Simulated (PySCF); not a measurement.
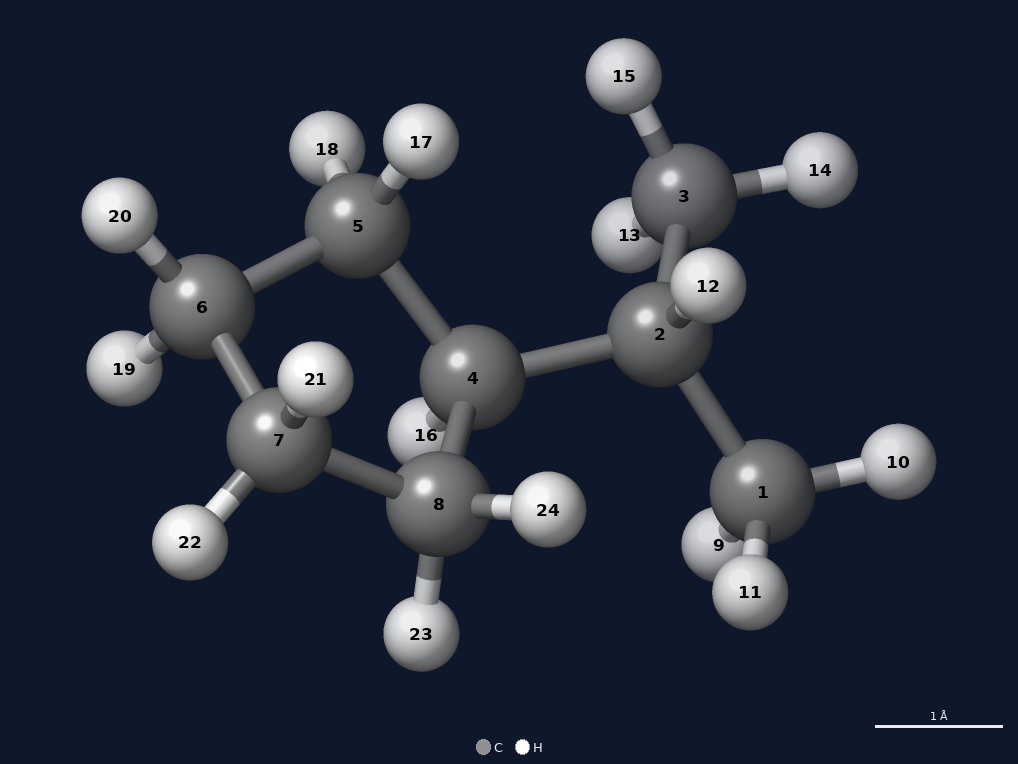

Numbered structure. Computed geometry: PBE0-D3(BJ)/def2-SVP optimisation. No frequency run is at hand to confirm it as a minimum.

Give these bond angles: C1–C2–C3, C2–C1–H11, C2–C3–H13, C2–C3–H14, C2–C4–C5, C4–C2–H12, C4–C5–H17, C4–C8–C7, C4–C8–H24, C5–C6–H20, C6–C7–C8, C8–C4–H16.

```json
{"angle": "C1–C2–C3", "degrees": "110.5"}
{"angle": "C2–C1–H11", "degrees": "112.0"}
{"angle": "C2–C3–H13", "degrees": "110.8"}
{"angle": "C2–C3–H14", "degrees": "111.1"}
{"angle": "C2–C4–C5", "degrees": "115.2"}
{"angle": "C4–C2–H12", "degrees": "106.8"}
{"angle": "C4–C5–H17", "degrees": "109.7"}
{"angle": "C4–C8–C7", "degrees": "106.5"}
{"angle": "C4–C8–H24", "degrees": "110.7"}
{"angle": "C5–C6–H20", "degrees": "113.7"}
{"angle": "C6–C7–C8", "degrees": "105.1"}
{"angle": "C8–C4–H16", "degrees": "108.2"}
```

The PBE0-D3(BJ)/def2-SVP geometry optimisation behind this (24 atoms in its input) took 69 s on one thread (processor not recorded).
